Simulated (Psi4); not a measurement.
# C2H4GaN (SMILES N=C=[CH][GaH2]): PBE/6-31G(d) (spherical functions, sweep point 3)

What is the vertical ionisation energy of C2H4GaN at PBE/6-31G* (spherical functions, sweep point 3)? 

The results are computed with Psi4 1.11.

8 further runs of the same task are left out: 8 that didn't finish.

### Step 1. The structure to begin with

C2H4GaN: 8 atoms, total charge 0, spin state singlet. SMILES: `N=C=[CH][GaH2]`. Geometry: relaxed at PBE0-D4/def2-TZVP.

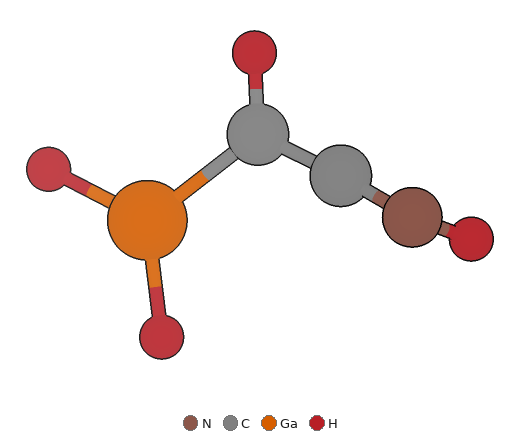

The structure, seen from a chosen angle (nitrogen brown, carbon grey, gallium orange, hydrogen red).

### Step 2. A single-point energy at PBE/6-31G(d) (spherical functions, sweep point 3)

The input, job.in:

```
memory 1.6 GB

molecule {
  0 1
  N      0.336900     2.061700    -0.854600
  C      0.365600     1.114900    -0.096000
  C      0.472300     0.025700     0.622800
  Ga    -0.381300    -1.593600     0.007200
  H     -0.411400     2.740600    -0.770200
  H      1.040500     0.073900     1.545200
  H     -0.231900    -2.886400     0.876300
  H     -1.190600    -1.536800    -1.330700
  symmetry c1
}

set basis 6-31G*
set puream true
set scf_type pk
set dft_radial_points 99
set dft_spherical_points 590

energy('pbe')
```

Run with:

```bash
$ psi4 -i job.in -o job.out -n 1
```

job.out:

```text
[...]
  Running in c1 symmetry.
[...]
  Nuclear repulsion =  206.759086002099480
[...]
  Multiplicity = 1
[...]
  Nalpha       = 27
  Nbeta        = 27
[...]
    Number of basis functions: 82
[...]
   @RKS iter   1: -2055.12633600783965   -1.09400e+00   3.80945e-02 ADIIS/DIIS
[...]
   @RKS iter  12: -2057.42036163122611   -4.50664e-08   6.30969e-07 DIIS
[...]
    Orbital Energies [Eh]
    ---------------------
    Doubly Occupied:
       1A   -370.927093     2A    -45.357804     3A    -40.205718
       4A    -40.201889     5A    -40.201827     6A    -14.017238
       7A     -9.966115     8A     -9.891893     9A     -5.287280
      10A     -3.618408    11A     -3.608003    12A     -3.607848
      13A     -0.858536    14A     -0.734838    15A     -0.727756
      16A     -0.727469    17A     -0.726990    18A     -0.724512
      19A     -0.672279    20A     -0.520454    21A     -0.429566
      22A     -0.414269    23A     -0.340673    24A     -0.329241
      25A     -0.264893    26A     -0.258564    27A     -0.212954
[...]
  @RKS Final Energy: -2057.42036163122611
   => Energetics <=
    Nuclear Repulsion Energy =            206.7590860020994796
    One-Electron Energy =               -3272.8363972435545293
    Two-Electron Energy =                1102.3770952777331331
    DFT Exchange-Correlation Energy =     -93.7201456675042124
    Empirical Dispersion Energy =           0.0000000000000000
    VV10 Nonlocal Energy =                  0.0000000000000000
    Total Energy =                      -2057.4203616312261147
[...]
 Multipole Moments:
 ------------------------------------------------------------------------------------
     Multipole            Electronic (a.u.)      Nuclear  (a.u.)        Total (a.u.)
 ------------------------------------------------------------------------------------
 L = 1.  Multiply by 2.5417464519 to convert [e a0] to [Debye]
 Dipole X            :         -1.7380117            1.4401175           -0.2978942
 Dipole Y            :         -6.7042561            7.1772559            0.4729997
 Dipole Z            :          0.2312468            0.1342795            0.3655262
 Magnitude           :                                                    0.6678915
[...]
```

Run time: 23 s. Hardware: 1 thread of Intel Xeon Platinum 8259CL at 2.50GHz (Skylake/Cascade Lake), shared host; peak memory 0.74 GiB.

### Step 3. The doublet cation, same level

The input, job.inp:

```
memory 1600 mb

molecule mol {
  1 2
  N      0.336900     2.061700    -0.854600
  C      0.365600     1.114900    -0.096000
  C      0.472300     0.025700     0.622800
  Ga    -0.381300    -1.593600     0.007200
  H     -0.411400     2.740600    -0.770200
  H      1.040500     0.073900     1.545200
  H     -0.231900    -2.886400     0.876300
  H     -1.190600    -1.536800    -1.330700
  symmetry c1
}

set basis 6-31G*
set reference uks
set puream true
set scf_type pk
set dft_radial_points 99
set dft_spherical_points 590
set maxiter 100

energy('pbe')
```

Run with:

```bash
$ psi4 job.inp job.out -n 1
```

job.out:

```text
[...]
  Running in c1 symmetry.
[...]
  Nuclear repulsion =  206.759086002099480
[...]
  Multiplicity = 2
[...]
  Nalpha       = 27
  Nbeta        = 26
[...]
    Number of basis functions: 82
[...]
   @UKS iter   1: -2054.95310201774964   -9.20763e-01   3.76294e-02 DIIS/ADIIS
[...]
   @UKS iter  23: -2057.08899556351662   -4.26978e-07   4.51165e-07 DIIS
[...]
   @S^2 Observed:                7.562087149E-01
[...]
    Orbital Energies [Eh]
    ---------------------
    Alpha Occupied:
       1A   -371.138797     2A    -45.569313     3A    -40.417439
       4A    -40.413717     5A    -40.412889     6A    -14.294275
       7A    -10.231648     8A    -10.175538     9A     -5.498899
      10A     -3.830519    11A     -3.820871    12A     -3.817672
      13A     -1.119154    14A     -0.967870    15A     -0.941573
      16A     -0.940810    17A     -0.937414    18A     -0.935851
      19A     -0.928156    20A     -0.772870    21A     -0.686421
      22A     -0.646812    23A     -0.612386    24A     -0.562754
      25A     -0.496492    26A     -0.492786    27A     -0.453747
    Alpha Virtual:
[...]
  @UKS Final Energy: -2057.08899556351662
   => Energetics <=
    Nuclear Repulsion Energy =            206.7590860020994796
    One-Electron Energy =               -3260.4227646101471692
    Two-Electron Energy =                1089.9905651507651783
    DFT Exchange-Correlation Energy =     -93.4158821062341218
    Empirical Dispersion Energy =           0.0000000000000000
    VV10 Nonlocal Energy =                  0.0000000000000000
    Total Energy =                      -2057.0889955635166189
[...]
 Multipole Moments:
 ------------------------------------------------------------------------------------
     Multipole            Electronic (a.u.)      Nuclear  (a.u.)        Total (a.u.)
 ------------------------------------------------------------------------------------
 L = 1.  Multiply by 2.5417464519 to convert [e a0] to [Debye]
 Dipole X            :         -1.2570964            1.4401175            0.1830211
 Dipole Y            :         -5.2118535            7.1772559            1.9654024
 Dipole Z            :          0.2234757            0.1342795            0.3577552
 Magnitude           :                                                    2.0060638
[...]
```

Wall time 53 s (1 thread of Intel Xeon Platinum 8259CL at 2.50GHz (Skylake/Cascade Lake), shared host); peak memory 0.74 GiB.

### Step 4. Summary of results

Level: PBE/6-31G* (spherical functions, sweep point 3).

| quantity | value |
| --- | --- |
| singlet C2H4GaN: total energy | -2057.42036 Eh |
| singlet C2H4GaN: dipole moment | 1.70 D |
| singlet C2H4GaN: HOMO energy | -5.79 eV |
| singlet C2H4GaN: LUMO energy | -2.16 eV |
| singlet C2H4GaN: HOMO–LUMO gap | 3.64 eV |
| doublet cation: total energy | -2057.08900 Eh |
| doublet cation: HOMO energy (highest over α and β) | -12.27 eV |
| doublet cation: LUMO energy (lowest over α and β) | -12.18 eV |
| doublet cation: ⟨S²⟩ | 0.756 |
| vertical ionisation energy (to the doublet cation) | 9.017 eV |

**Reading.** The vertical ionisation energy comes to 9.02 eV (870 kJ/mol). The negative HOMO energy of the first species, 5.79 eV, lies 3.22 eV below that difference.
